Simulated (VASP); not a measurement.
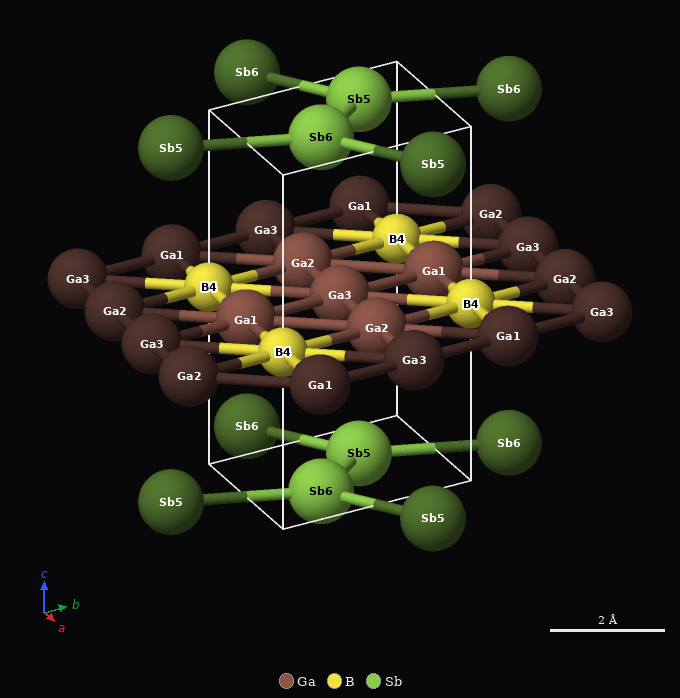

**Figure 1.** The input geometry (ball-and-stick view of the cell of the calculation, seen slightly off an axis; neighbours outside the cell are drawn fainter; atoms are numbered from 1 in the order of the input). Near neighbours in the crystal (not all of them lie inside the picture): Ga has 2 B at 2.39 Å and 4 Ga at 2.39 Å; B has 6 Ga at 2.39 Å; Sb has 3 Sb at 2.76 Å.

Run report: Ga3Sb2B, geometry relaxation (part 1 of 4)

Ga3Sb2B (6 atoms in the cell), computed with Kohn-Sham DFT of a periodic cell, PBE, VASP PAW PBE potentials, recommended, no spin polarisation (VASP 6.6.1).

The structure was built on a prototype by a generator; it need not be a known phase.

**INCAR**
```
PREC = Normal
ENCUT = 520
EDIFF = 1E-4
ISMEAR = 0
SIGMA = 0.15
LREAL = False
LASPH = True
NELM = 60
ALGO = Fast
ISIF = 3
LWAVE = False
LCHARG = False
GGA = PE
IBRION = 2
NSW = 24
EDIFFG = -0.08
```

**KPOINTS**
```
Automatic mesh
0
Gamma
  4 4 3
```

**POSCAR**
```
Ga3BSb2
1.0
    4.7788979000      0.0000000000      0.0000000000
   -2.3894489500      4.1386469800      0.0000000000
    0.0000000000      0.0000000000      6.4696818100
Ga B Sb
3 1 2
Direct
    0.5000000000      0.0000000000      0.5000000000
    0.0000000000      0.5000000000      0.5000000000
    0.5000000000      0.5000000000      0.5000000000
    0.0000000000      0.0000000000      0.5000000000
    0.3333333300      0.6666666700      0.0000000000
    0.6666666700      0.3333333300      0.0000000000
```

Launch command:
```bash
cat potpaw_PBE.64/Ga_d/POTCAR potpaw_PBE.64/B/POTCAR potpaw_PBE.64/Sb/POTCAR > POTCAR
mpirun -np 1 vasp_std > vasp.out
```

**OSZICAR**
```
N       E                     dE             d eps       ncg     rms          rms(c)
DAV:   1     0.409432888951E+03    0.40943E+03   -0.23926E+04   503   0.241E+03
DAV:   2     0.344424085512E+02   -0.37499E+03   -0.36733E+03   524   0.568E+02
DAV:   3    -0.176098783799E+02   -0.52052E+02   -0.50984E+02   594   0.157E+02
DAV:   4    -0.198869051717E+02   -0.22770E+01   -0.22693E+01   606   0.355E+01
DAV:   5    -0.199358524635E+02   -0.48947E-01   -0.48922E-01   621   0.490E+00    0.594E+00
RMM:   6    -0.183303065930E+02    0.16055E+01   -0.37563E+00   572   0.742E+00    0.285E+00
RMM:   7    -0.182703109880E+02    0.59996E-01   -0.48576E-01   627   0.302E+00    0.161E+00
RMM:   8    -0.182384006189E+02    0.31910E-01   -0.11317E-01   587   0.192E+00    0.285E-01
RMM:   9    -0.182410126432E+02   -0.26120E-02   -0.38946E-02   697   0.962E-01    0.102E-01
RMM:  10    -0.182414568961E+02   -0.44425E-03   -0.57629E-03   585   0.416E-01    0.474E-02
RMM:  11    -0.182415690083E+02   -0.11211E-03   -0.22542E-03   410   0.175E-01    0.323E-02
RMM:  12    -0.182416320977E+02   -0.63089E-04   -0.65689E-04   361   0.120E-01
   1 F= -.18241632E+02 E0= -.18225298E+02  d E =-.182416E+02
       N       E                     dE             d eps       ncg     rms          rms(c)
DAV:   1    -0.385888976113E+02   -0.20347E+02   -0.37126E+02   590   0.302E+02    0.244E+01
RMM:   2    -0.238908349410E+02    0.14698E+02   -0.34456E+01   597   0.597E+01    0.122E+01
RMM:   3    -0.198081301615E+02    0.40827E+01   -0.13569E+01   544   0.365E+01    0.253E+00
RMM:   4    -0.194351262500E+02    0.37300E+00   -0.25540E+00   589   0.135E+01    0.132E+00
RMM:   5    -0.193629951942E+02    0.72131E-01   -0.50001E-01   608   0.626E+00    0.444E-01
RMM:   6    -0.193715819393E+02   -0.85867E-02   -0.21815E-01   655   0.283E+00    0.204E-01
RMM:   7    -0.193730513427E+02   -0.14694E-02   -0.25712E-02   637   0.952E-01    0.155E-01
RMM:   8    -0.193738667514E+02   -0.81541E-03   -0.10708E-02   610   0.518E-01    0.578E-02
RMM:   9    -0.193743616245E+02   -0.49487E-03   -0.41513E-03   502   0.264E-01    0.142E-02
RMM:  10    -0.193745623157E+02   -0.20069E-03   -0.19289E-03   369   0.163E-01    0.106E-02
RMM:  11    -0.193746647222E+02   -0.10241E-03   -0.10543E-03   314   0.957E-02    0.272E-03
RMM:  12    -0.193747232997E+02   -0.58578E-04   -0.59704E-04   298   0.712E-02
   2 F= -.19374723E+02 E0= -.19350543E+02  d E =-.113309E+01
       N       E                     dE             d eps       ncg     rms          rms(c)
DAV:   1    -0.193970702756E+02   -0.22406E-01   -0.34152E-01   612   0.677E+00    0.868E-01
RMM:   2    -0.193793537601E+02    0.17717E-01   -0.47385E-02   596   0.217E+00    0.410E-01
RMM:   3    -0.193752930338E+02    0.40607E-02   -0.61583E-03   567   0.702E-01    0.151E-01
RMM:   4    -0.193745266752E+02    0.76636E-03   -0.14868E-03   537   0.270E-01    0.277E-02
RMM:   5    -0.193745078786E+02    0.18797E-04   -0.36272E-04   345   0.153E-01
   3 F= -.19374508E+02 E0= -.19348811E+02  d E =-.113288E+01
       N       E                     dE             d eps       ncg     rms          rms(c)
DAV:   1    -0.202326564677E+02   -0.85813E+00   -0.13158E+01   567   0.291E+01    0.476E+00
RMM:   2    -0.197057713973E+02    0.52689E+00   -0.12704E+00   609   0.108E+01    0.251E+00
RMM:   3    -0.195171008770E+02    0.18867E+00   -0.29479E-01   590   0.367E+00    0.679E-01
RMM:   4    -0.195066426033E+02    0.10458E-01   -0.55539E-02   585   0.169E+00    0.198E-01
RMM:   5    -0.195074617782E+02   -0.81917E-03   -0.12711E-02   664   0.784E-01    0.128E-01
RMM:   6    -0.195076071021E+02   -0.14532E-03   -0.25587E-03   560   0.344E-01    0.306E-02
RMM:   7    -0.195076587817E+02   -0.51680E-04   -0.75242E-04   359   0.161E-01
   4 F= -.19507659E+02 E0= -.19485754E+02  d E =-.133151E+00
       N       E                     dE             d eps       ncg     rms          rms(c)
DAV:   1    -0.198410050340E+02   -0.33340E+00   -0.51496E+00   573   0.188E+01    0.299E+00
RMM:   2    -0.196347204446E+02    0.20628E+00   -0.50020E-01   613   0.694E+00    0.158E+00
RMM:   3    -0.195600304267E+02    0.74690E-01   -0.12614E-01   588   0.253E+00    0.391E-01
RMM:   4    -0.195565523902E+02    0.34780E-02   -0.24348E-02   590   0.113E+00    0.122E-01
RMM:   5    -0.195569215928E+02   -0.36920E-03   -0.49700E-03   658   0.489E-01    0.704E-02
RMM:   6    -0.195569969005E+02   -0.75308E-04   -0.98995E-04   408   0.209E-01
   5 F= -.19556997E+02 E0= -.19532451E+02  d E =-.182489E+00
       N       E                     dE             d eps       ncg     rms          rms(c)
DAV:   1    -0.207563044883E+02   -0.11994E+01   -0.21196E+01   580   0.378E+01    0.623E+00
RMM:   2    -0.198794345639E+02    0.87687E+00   -0.22240E+00   614   0.143E+01    0.325E+00
RMM:   3    -0.195865644766E+02    0.29287E+00   -0.44226E-01   590   0.457E+00    0.101E+00
RMM:   4    -0.195631577882E+02    0.23407E-01   -0.11376E-01   594   0.232E+00    0.262E-01
RMM:   5    -0.195653000586E+02   -0.21423E-02   -0.25859E-02   683   0.110E+00    0.199E-01
RMM:   6    -0.195657397378E+02   -0.43968E-03   -0.54848E-03   589   0.435E-01    0.430E-02
RMM:   7    -0.195658673907E+02   -0.12765E-03   -0.15890E-03   414   0.208E-01    0.252E-02
RMM:   8    -0.195659289112E+02   -0.61520E-04   -0.69858E-04   318   0.117E-01
   6 F= -.19565929E+02 E0= -.19532828E+02  d E =-.191421E+00
       N       E                     dE             d eps       ncg     rms          rms(c)
DAV:   1    -0.197399291904E+02   -0.17406E+00   -0.30220E+00   581   0.155E+01    0.227E+00
RMM:   2    -0.196206490697E+02    0.11928E+00   -0.30470E-01   614   0.561E+00    0.119E+00
RMM:   3    -0.195777801661E+02    0.42869E-01   -0.81758E-02   589   0.225E+00    0.303E-01
RMM:   4    -0.195753600389E+02    0.24201E-02   -0.14680E-02   596   0.855E-01    0.970E-02
RMM:   5    -0.195755332741E+02   -0.17324E-03   -0.34924E-03   598   0.430E-01    0.686E-02
RMM:   6    -0.195755846647E+02   -0.51391E-04   -0.85617E-04   385   0.194E-01
   7 F= -.19575585E+02 E0= -.19544617E+02  d E =-.201077E+00
       N       E                     dE             d eps       ncg     rms          rms(c)
DAV:   1    -0.205585992825E+02   -0.98307E+00   -0.13910E+01   560   0.452E+01    0.582E+00
RMM:   2    -0.197817363277E+02    0.77686E+00   -0.20873E+00   604   0.145E+01    0.258E+00
RMM:   3    -0.196084034836E+02    0.17333E+00   -0.24165E-01   544   0.443E+00    0.795E-01
RMM:   4    -0.195844292936E+02    0.23974E-01   -0.40841E-02   574   0.135E+00    0.238E-01
RMM:   5    -0.195811195843E+02    0.33097E-02   -0.10187E-02   612   0.876E-01    0.118E-01
RMM:   6    -0.195807006596E+02    0.41892E-03   -0.26766E-03   595   0.445E-01    0.416E-02
RMM:   7    -0.195807543280E+02   -0.53668E-04   -0.69080E-04   363   0.182E-01
   8 F= -.19580754E+02 E0= -.19551404E+02  d E =-.516966E-02
       N       E                     dE             d eps       ncg     rms          rms(c)
DAV:   1    -0.198026597676E+02   -0.22196E+00   -0.32636E+00   567   0.237E+01    0.267E+00
RMM:   2    -0.196357786291E+02    0.16688E+00   -0.38002E-01   602   0.622E+00    0.126E+00
RMM:   3    -0.195942376815E+02    0.41541E-01   -0.76276E-02   531   0.267E+00    0.327E-01
RMM:   4    -0.195893957067E+02    0.48420E-02   -0.89640E-03   572   0.602E-01    0.109E-01
RMM:   5    -0.195883306095E+02    0.10651E-02   -0.22756E-03   568   0.465E-01    0.498E-02
RMM:   6    -0.195882335388E+02    0.97071E-04   -0.46873E-04   381   0.204E-01
   9 F= -.19588234E+02 E0= -.19557894E+02  d E =-.126489E-01
       N       E                     dE             d eps       ncg     rms          rms(c)
DAV:   1    -0.196167331767E+02   -0.28403E-01   -0.42635E-01   582   0.824E+00    0.989E-01
RMM:   2    -0.195938427193E+02    0.22890E-01   -0.54909E-02   595   0.236E+00    0.455E-01
RMM:   3    -0.195884562723E+02    0.53864E-02   -0.90089E-03   533   0.897E-01    0.126E-01
RMM:   4    -0.195877917252E+02    0.66455E-03   -0.12100E-03   486   0.226E-01    0.415E-02
RMM:   5    -0.195876700864E+02    0.12164E-03   -0.28088E-04   316   0.174E-01    0.179E-02
RMM:   6    -0.195876588311E+02    0.11255E-04   -0.72456E-05   278   0.913E-02
  10 F= -.19587659E+02 E0= -.19557638E+02  d E =-.120742E-01
       N       E                     dE             d eps       ncg     rms          rms(c)
DAV:   1    -0.195931367559E+02   -0.54667E-02   -0.73396E-02   588   0.346E+00    0.406E-01
RMM:   2    -0.195892740673E+02    0.38627E-02   -0.90380E-03   596   0.960E-01    0.189E-01
RMM:   3    -0.195883374693E+02    0.93660E-03   -0.16479E-03   504   0.386E-01    0.503E-02
RMM:   4    -0.195882229480E+02    0.11452E-03   -0.19595E-04   295   0.951E-02    0.162E-02
RMM:   5    -0.195881983288E+02    0.24619E-04   -0.56484E-05   272   0.852E-02
  11 F= -.19588198E+02 E0= -.19558053E+02  d E =-.126137E-01
```

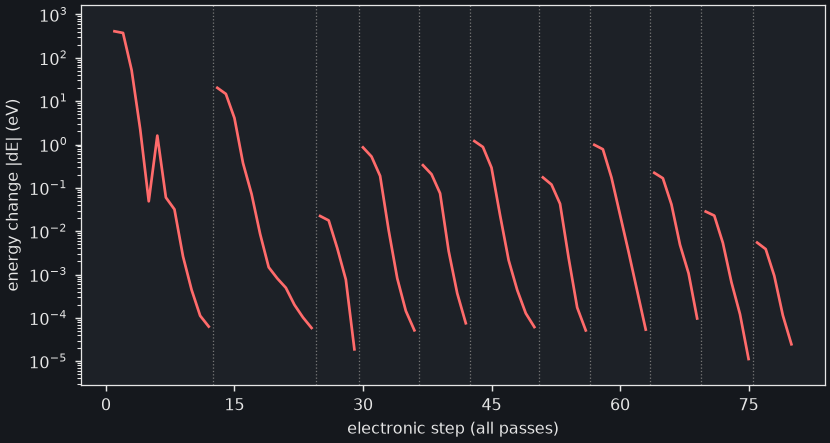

**Figure 2.** Convergence of the self-consistent field: energy change |dE| against the electronic step. Each stretch between dotted lines is the SCF of one geometry step of a relaxation. The 11 ionic steps take 5 to 12 electronic steps each. The density is held fixed in the first few steps, and dE rises again when its update begins.

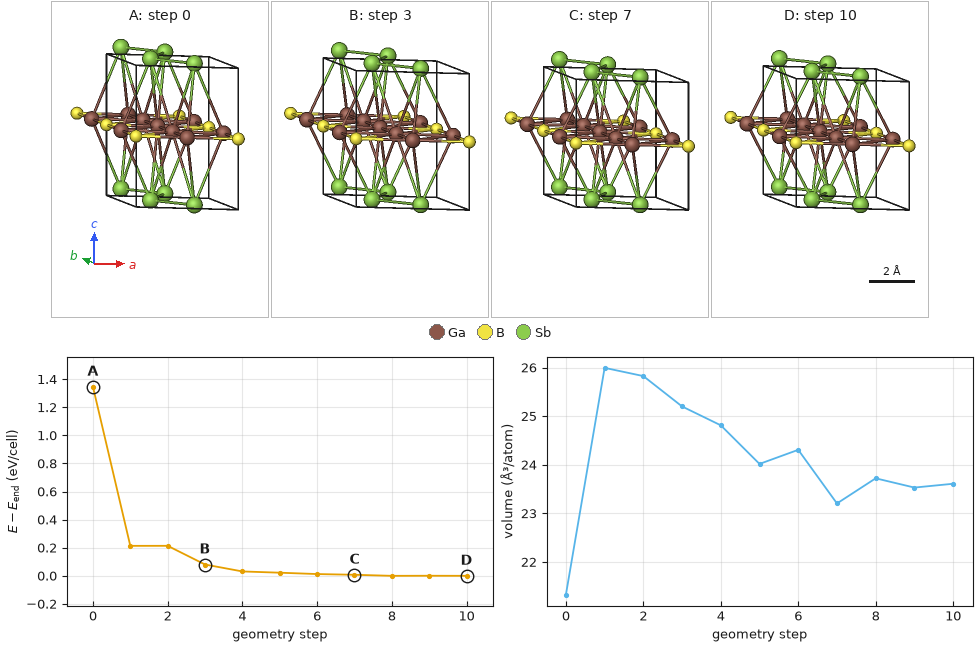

**Figure 3.** Frames of the relaxation (ball-and-stick view of the cell of the calculation, repeated 1 × 2 × 1, seen slightly off an axis) above the curves, on which the letters mark them (steps are counted from 0).

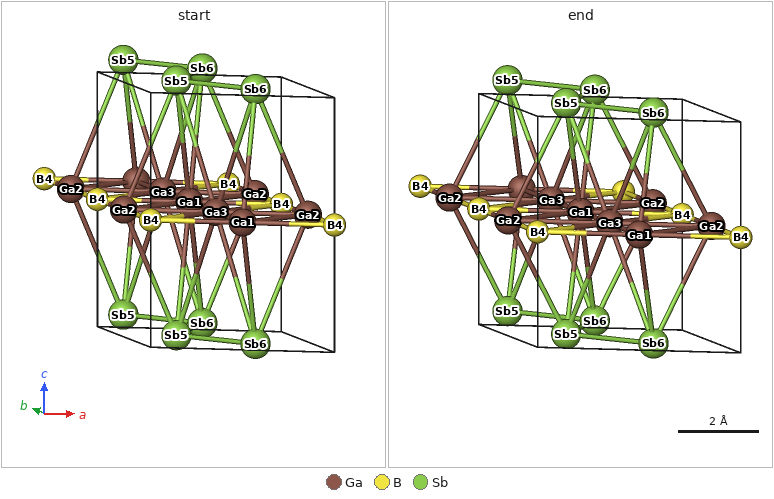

**Figure 4.** Before (left) and after (right) the relaxation, at one scale (ball-and-stick view of the cell of the calculation, repeated 1 × 2 × 1, seen slightly off an axis). The energy falls by 1.347 eV per cell of the calculation in 10 geometry steps. All forces vanish by symmetry, so only the cell relaxes. No atom moves by more than 0.005 Å relative to the cell. The drawn cell changes as follows: a = b 4.779 → 5.281 Å (+10.5 %), c 6.470 → 5.866 Å (−9.3 %); the volume changes by +10.7 %. Among the contacts that change: Sb5–Sb6 2.759 → 3.049 Å, Ga1–Ga2 2.389 → 2.640 Å, Ga1–B4 2.389 → 2.640 Å, Ga1–Sb5 3.517 → 3.306 Å. The space group stays P6/mmm (No. 191). (Atoms are counted from 1 in the order of the input.)

**Parts of OUTCAR**
```
PREC = Normal
   ENCUT = 520
   EDIFF = 1E-4
   ISMEAR = 0
   LREAL = False
   LASPH = True
   NELM = 60
   ISIF = 3
   GGA = PE
   IBRION = 2
   NSW = 24
   EDIFFG = -0.08

 ion  position               nearest neighbor table
   1  0.500  0.000  0.500-   2 2.39   3 2.39   3 2.39   2 2.39   4 2.39   4 2.39
   2  0.000  0.500  0.500-   1 2.39   4 2.39   4 2.39   1 2.39   3 2.39   3 2.39
   3  0.500  0.500  0.500-   1 2.39   4 2.39   1 2.39   4 2.39   2 2.39   2 2.39
   4  0.000  0.000  0.500-   2 2.39   3 2.39   2 2.39   3 2.39   1 2.39   1 2.39
   5  0.333  0.667  0.000-   6 2.76   6 2.76   6 2.76
   6  0.667  0.333  0.000-   5 2.76   5 2.76   5 2.76

  LATTYP: Found a hexagonal cell.
 ALAT       =     4.7788979000
 C/A-ratio  =     1.3538020576

  Lattice vectors:

 A1 = (   4.7788979000,   0.0000000000,   0.0000000000)
 A2 = (  -2.3894489500,   4.1386469800,   0.0000000000)
 A3 = (   0.0000000000,   0.0000000000,   6.4696818100)

Analysis of symmetry for initial positions (statically):
=====================================================================
 Subroutine PRICEL returns:
 Original cell was already a primitive cell.

 Routine SETGRP: Setting up the symmetry group for a
 hexagonal supercell.

 Subroutine GETGRP returns: Found 24 space group operations
 (whereof 24 operations were pure point group operations)
 out of a pool of 24 trial point group operations.

The static configuration has the point symmetry D_6h.

Analysis of symmetry for dynamics (positions and initial velocities):
=====================================================================
 Subroutine PRICEL returns:
 Original cell was already a primitive cell.

 Routine SETGRP: Setting up the symmetry group for a
 hexagonal supercell.

 Subroutine GETGRP returns: Found 24 space group operations
 (whereof 24 operations were pure point group operations)
 out of a pool of 24 trial point group operations.

The dynamic configuration has the point symmetry D_6h.

 Subroutine INISYM returns: Found 24 space group operations
 (whereof 24 operations are pure point group operations),
 and found     1 'primitive' translations

----------------------------------------------------------------------------------------

                                     Primitive cell

  volume of cell :     127.9585

  direct lattice vectors                    reciprocal lattice vectors
     4.778897900  0.000000000  0.000000000     0.209253267  0.120812430  0.000000000
    -2.389448950  4.138646980  0.000000000     0.000000000  0.241624861  0.000000000
     0.000000000  0.000000000  6.469681810     0.000000000  0.000000000  0.154567107

  length of vectors
     4.778897900  4.778897897  6.469681810     0.241624861  0.241624861  0.154567107

  position of ions in fractional coordinates (direct lattice)
     0.500000000  0.000000000  0.500000000
     1.000000000  0.500000000  0.500000000
     0.500000000  0.500000000  0.500000000
     0.000000000  0.000000000  0.500000000
     0.333333330  0.666666670  0.000000000
     0.666666670  0.333333330  0.000000000

  ion indices of the primitive-cell ions
   primitive index   ion index
                 1           1
                 2           2
                 3           3
                 4           4
                 5           5
                 6           6

----------------------------------------------------------------------------------------

 KPOINTS: Automatic mesh

Automatic generation of k-mesh.
 Grid dimensions read from file:
 generate k-points for:    4    4    3

 Generating k-lattice:

  Cartesian coordinates                     Fractional coordinates (reciprocal lattice)
     0.052313317  0.030203108  0.000000000     0.250000000 -0.000000000  0.000000000
     0.000000000  0.060406215  0.000000000     0.000000000  0.250000000  0.000000000
     0.000000000  0.000000000  0.051522369     0.000000000  0.000000000  0.333333333

  Length of vectors
     0.060406215  0.060406215  0.051522369

  Shift w.r.t. Gamma in fractional coordinates (k-lattice)
     0.000000000  0.000000000  0.000000000

 Subroutine IBZKPT returns following result:
 ===========================================

 Found      8 irreducible k-points:
```

Timing: the PBE cell relaxation behind this (6 atoms in its input) took 77 s (wall time) on one MPI rank of Intel Xeon 6975P-C (Granite Rapids). The host was shared with other jobs, which can slow a run.
